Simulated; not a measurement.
## Single-point calculation of SrAuSi2

SrAuSi2 (P-6m2, 4 atoms in the cell), computed with DFT PBE, scalar-relativistic, plane waves, PAW, no spin polarisation.

The structure was made by a generator, so it may or may not be a known phase. Figures and captions count atoms from 1; the log counts them from 0 in places.

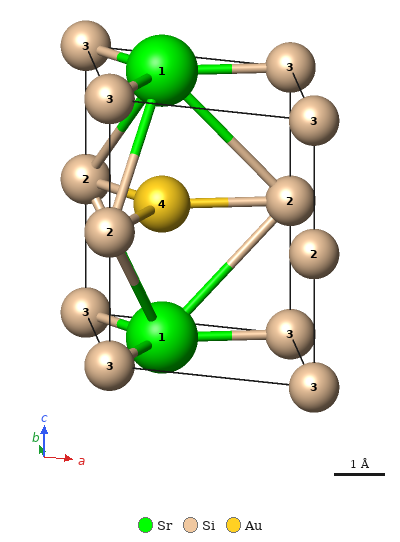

*The input geometry (ball-and-stick view of the cell of the calculation, seen at an oblique angle; atoms are numbered from 1 in the order of the input).*

**Input**
```yaml
crystal:
  lattice:
    - [4.50961916, 0.0, 0.0]
    - [-2.25480958, 3.90544476, 0.0]
    - [0.0, 0.0, 5.53636616]
  atoms:
    - { symbol: Sr, position: [0.33333333, 0.66666667, 0.0] }
    - { symbol: Si, position: [0.0, 0.0, 0.5] }
    - { symbol: Si, position: [0.0, 0.0, 0.0] }
    - { symbol: Au, position: [0.33333333, 0.66666667, 0.5] }
basis:
  ecutwfc: 420
kpoints:
  mp_grid: { grid: [6, 6, 4] }
hamiltonian:
  xc: pbe
scf:
  occupations: { method: gaussian, width: 0.1 }
  lower_state_search: "off"
output:
  forces: true
  stress: true
  eigenvalues: true
```

Machine: 1 thread of Arm Neoverse V1, 24 GiB of memory available, shared host.

Launch command:
```bash
dft run input.yaml --threads 1 --pin off --max-ram 2560MiB --backend cpu --events-out ev --progress --plain --runs-dir out
```

**Output**
```
Engine: dft, aarch64-unknown-linux-gnu
Pseudopotentials: kind: paw
Pseudopotential: Sr, paw, valence charge 10, recommended cutoff 420 eV (normal), Sr.paw
Pseudopotential: Si, paw, valence charge 4, recommended cutoff 420 eV (normal), Si.paw
Pseudopotential: Au, paw, valence charge 19, recommended cutoff 420 eV (normal), Au.paw
Functional definition: PBE
  parameter kappa = 0.804
  parameter beta = 0.06672455060314922
  exchange = pbe_x(kappa = kappa, mu = beta*pi^2/3)
  correlation = pbe_c(beta = beta)
Crystal: 4 atoms, lattice volume = 97.507 Å³
Basis set: ecut = 420 eV, 1873 PW (Γ), exchange–correlation on 64×64×80 points (8 copies of the dense FFT grid, shifted against one another)
Bands: 23, of which v1, the nominal top of the filled ones, is band 19 counted from 1 (18 counted from 0)
Symmetry: 12 space group operations
Space group: P-6m2 (ITA 187), of the structure as read, at distance tolerance 4.6e-5 Å
k-points: 21 of 144 (time reversal used)
Non-local potential: Sr, projectors of the file, l = 0: 3, l = 1: 2, l = 2: 2
Non-local potential: Si, projectors of the file, l = 0: 2, l = 1: 2, l = 2: 2
Non-local potential: Au, projectors of the file, l = 0: 3, l = 1: 2, l = 2: 2, l = 3: 1
PAW form: soft (Blöchl's): semilocal exchange-correlation on the pseudo side does not see the compensation charge
PAW one-centre angular grid: Sr, 110 points (default); XC on 64 Gauss nodes
PAW one-centre angular grid: Si, 110 points (default); XC on 64 Gauss nodes
PAW one-centre angular grid: Au, 590 points (default); XC on 64 Gauss nodes
Initial density: superposition of atomic densities (neutral atoms: chi_scale 0, normalization atom), corrected by the library's trained network
Initial wavefunctions: pseudopotential atomic-orbital guess
Functional: x = pbe(κ = 0.804, μ = 0.2195149727645171), c = pbe(β = 0.06672455060314922)
SCF iter   1: F=—  HF=-17962.705969 eV  |F-HF|=—  |Δ(HF+E_count)|=         —  Δρ=5.34e-3  dr2=1.02e-1  ethr=1.77e-3  ⟨swp⟩=7.1  Hψ=2723  notcnv=0
preconditioner: auto → LDOS  [metal: Δε(μ)=0.082 eV  Ē_g=9.409 eV  σ=0.100 eV  W_gap=0.42  n_scr=22 (ndim 8)  ℏωp=19.5 eV  f_vac=0.028  D(μ)=2.05/eV (n_scr^D=8)  β→1.0]
SCF iter   2: F=—  HF=-17962.700343 eV  |F-HF|=—  |Δ(HF+E_count)|=   5.63e-3  Δρ=1.63e-3  dr2=4.13e-3  ethr=2.75e-4  ⟨swp⟩=2.0  Hψ=724  notcnv=0  defer=1
SCF iter   3: F=—  HF=-17962.700017 eV  |F-HF|=—  |Δ(HF+E_count)|=   3.26e-4  Δρ=1.00e-3  dr2=9.51e-4  ethr=1.12e-5  ⟨swp⟩=2.0  Hψ=840  notcnv=0  defer=2
SCF iter   4: F=—  HF=-17962.699777 eV  |F-HF|=—  |Δ(HF+E_count)|=   2.40e-4  Δρ=1.12e-4  dr2=1.50e-5  ethr=2.57e-6  ⟨swp⟩=2.1  Hψ=794  notcnv=0  defer=2
SCF iter   5: F=—  HF=-17962.699786 eV  |F-HF|=—  |Δ(HF+E_count)|=   8.55e-6  Δρ=2.88e-5  dr2=8.65e-7  ethr=4.04e-8  ⟨swp⟩=2.0  Hψ=701  notcnv=0  defer=2
SCF iter   6: F=-17962.699786 eV  HF=-17962.699786 eV  |F-HF|=2.62e-8  |Δ(HF+E_count)|=   2.70e-7  Δρ=4.78e-6  dr2=4.27e-8  ethr=2.70e-10  ⟨swp⟩=8.9  Hψ=2635  notcnv=0
SCF 1 converged in 6 iterations: F = -17962.699786 eV  dr2 = 4.27e-8
  greatest PAW one-centre occupation: 1.000 electrons in one spin orbital (limit 2), on the Au atom at site 3 (counted from 0), in its partial waves of l = 0
```

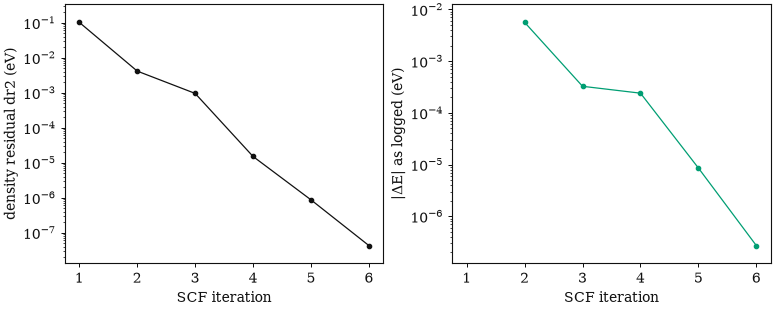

*Convergence of the self-consistent field: density residual dr2 and size of the energy change against the SCF iteration.*

The residual falls at every step.

```
SCF converged after 6 iterations
Free energy (F): -17962.699786 eV
Harris-Foulkes:  -17962.699786 eV  (|F-HF|=2.62e-8)
Internal energy: -17962.690811 eV  (E = F + TS)
E sigma→0 (E₀):  -17962.695298 eV
Entropy (-TS):   -0.008975 eV (-2.244 meV/atom)
Fermi energy:    8.220088 eV
--- Per-component energies (eV) ---
  E_band       = -498.599695
  E_kinetic    = 934.982127
  E_local      = -4026.364861  (includes V_loc(G=0)·N_el)
  E_nonlocal   = 327.154065
  E_hartree    = 1602.143204
  E_xc         = -513.259299
  E_vxc        = -532.691026  (∫ρ·V_xc dr)
  E_paw        = -13425.470164  (= ΣΔE_a)
  E_vpaw       = -405.962268  (= ΣTr[D̂ρ^β])
  E_aug_tail   = 0.001397  (compensation charges beyond the density's cutoff)
  E_ewald      = -2861.877281
  E_smearing   = -0.008975  (= −TS)
  E_closure    = 0.000000  (closes the sum)
  Σ components = -17962.699786   (vs F -17962.699786, Δ=0.00e0)
--- Forces (eV/Å), atoms counted from 1 ---
  atom   1  Sr     0.00000000     0.00000000     0.00000000
  atom   2  Si     0.00000000    -0.00000000    -0.00000000
  atom   3  Si    -0.00000000    -0.00000000    -0.00000000
  atom   4  Au     0.00000000     0.00000000     0.00000000
  max |Σ_I F_I| component: 9.25e-17 eV/Å
--- Stress (GPa, compression-positive) ---
       11.210808      -0.000000       0.000000
        0.000000      11.210808       0.000000
        0.000000       0.000000       3.666904
  P = ⅓ Tr σ = 8.6962 GPa (86.962 kbar)
--- Band table (eV; the first three rows and the last of 21) ---
  k-point 0: bands = ["-97.4334", "-48.9376", "-48.8353", "-48.8353", "-25.9620", "-8.2554", "-8.2221", "-8.2221", "-0.9207", "2.4591", "3.3471", "3.3471", "3.5970", "3.9139", "3.9139", "5.3640", "7.7241", "7.7241", "9.5603", "10.6926", "10.6926", "13.2088", "13.2088"]
  k-point 1: bands = ["-97.4334", "-48.9377", "-48.8353", "-48.8353", "-25.9589", "-8.3375", "-8.2248", "-8.2248", "-0.6484", "1.6534", "3.3620", "3.3620", "3.9906", "3.9906", "4.0027", "6.5334", "7.7146", "7.7146", "9.8670", "10.1404", "10.1404", "12.3177", "13.2629"]
  k-point 2: bands = ["-97.4334", "-48.9377", "-48.8353", "-48.8353", "-25.9559", "-8.4170", "-8.2275", "-8.2275", "-0.1883", "0.8332", "3.3774", "3.3774", "4.0707", "4.0707", "4.4746", "7.7088", "7.7088", "8.5677", "8.9312", "9.7237", "9.7237", "11.4886", "12.1487"]
  k-point 20: bands = ["-97.4334", "-48.9377", "-48.8356", "-48.8355", "-25.9461", "-8.4412", "-8.3831", "-8.3352", "0.6611", "1.8414", "3.5806", "3.9004", "3.9329", "4.1313", "4.9151", "5.1286", "6.3046", "7.4834", "8.6018", "9.8964", "10.6452", "10.7452", "11.2299"]
```

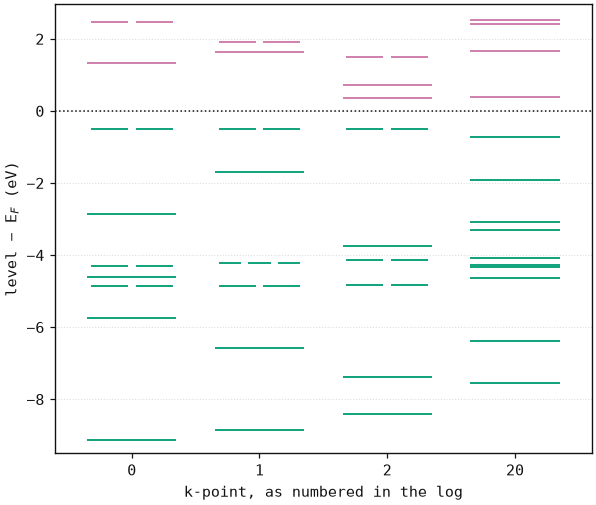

*Kohn–Sham levels near the Fermi level (dotted) at the few k-points that the log prints; levels within 0.02 eV of each other stand side by side.*

The system is metallic on the full mesh.

**Results in brief**

```json
{"quantity": "outcome", "value": "converged"}
{"quantity": "space group (tolerance 0.01 Å)", "value": "P-6m2 (187)"}
{"quantity": "electrons treated", "value": "37"}
{"quantity": "free energy", "value": "−17962.6998 eV"}
{"quantity": "Fermi energy", "value": "8.220 eV"}
{"quantity": "gap on the k-point mesh", "value": "none (metallic)"}
{"quantity": "pressure", "value": "8.70 GPa"}
{"quantity": "largest force (length of the vector)", "value": "under 0.001 eV/Å"}
{"quantity": "wall time", "value": "4.8 s"}
{"quantity": "peak memory", "value": "0.32 GiB"}
```

**Notes**

Spin–orbit coupling is left out, which matters for Au.
